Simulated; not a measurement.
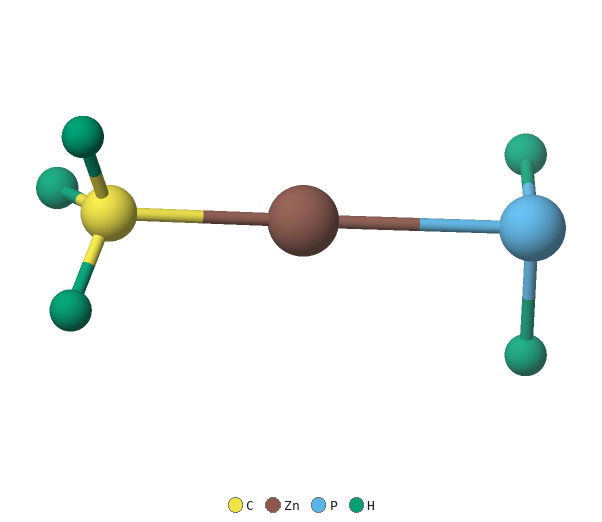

The structure as it stands in the input.

The calculation was set up as follows.

```yaml
crystal:
  periodic: [false, false, false]
  atoms:
    - {symbol: C, position_ang: [-0.967988, 1.279894, -0.613940]}
    - {symbol: Zn, position_ang: [0.057559, -0.092606, 0.309586]}
    - {symbol: P, position_ang: [1.241280, -1.683119, 1.449986]}
    - {symbol: H, position_ang: [-1.982356, 0.930261, -0.821607]}
    - {symbol: H, position_ang: [-0.497503, 1.540857, -1.564919]}
    - {symbol: H, position_ang: [-1.038527, 2.186539, -0.008067]}
    - {symbol: H, position_ang: [2.406355, -1.446565, 0.665821]}
    - {symbol: H, position_ang: [0.781190, -2.715261, 0.583141]}
basis:
  gaussian: {orbitals: "6-31G*"}
hamiltonian: {xc: {name: revPBE}}
md: {timestep: 0.5 fs, n_steps: 30, ensemble: nvt_langevin, temperature: 700, initial_velocities: maxwell_boltzmann, friction: 0.01, seed: 364}
```

Command:

```sh
dft run in.yaml --threads 2 --pin off --events-out ev --progress --plain --max-ram 4352MiB
```

Result (its end):

```
mean field -58812.13398297 eV, -2161.3060595779 hartree, gradient 2.2e-5 eV, S^2 0.000000; 1 other end points of the search recorded, 0 dependent functions left out
the calculation of the forces begins
reference -58812.13403280 eV, -2161.3060614091 hartree; 28, 28 occupied and 52, 52 virtual orbitals, 987 factors
md step    30: t =    15.00 fs  T =   313.5 K  F+E_penalty+E_count = -58812.13398297 eV  E_kin = 0.324194 eV  (27 SCF iters)
Total energy: -58812.13403280 eV, -2161.3060614091 hartree
Atom 0 at    -1.102781     1.176941    -0.639272 Å, force     0.046340     0.037009     0.794036 eV/Å
Atom 1 at     0.088249    -0.111891     0.305430 Å, force    -0.641130     1.086314    -0.494837 eV/Å
Atom 2 at     1.278076    -1.608919     1.464098 Å, force    -0.031275    -0.522352     0.167216 eV/Å
Atom 3 at    -2.160575     0.853691    -0.542761 Å, force     0.097587    -0.053677     0.035844 eV/Å
Atom 4 at    -0.868709     1.100780    -1.702064 Å, force     0.090182     0.076231    -0.546805 eV/Å
Atom 5 at    -1.107909     2.278311    -0.379498 Å, force     0.317660    -0.877854     0.014664 eV/Å
Atom 6 at     2.518507    -1.597055     0.751596 Å, force     0.092499     0.142647    -0.120955 eV/Å
Atom 7 at     0.795740    -2.746283     0.705486 Å, force     0.028136     0.111684     0.150836 eV/Å
Dipole moment:    -0.077111     0.097778    -0.279823 e Å
```

The run converged.

The run behind this (8 atoms in its input) took 50 s (wall time) on 2 threads of Arm Neoverse V1. The host was shared, so the time is rough. The program was a development build.
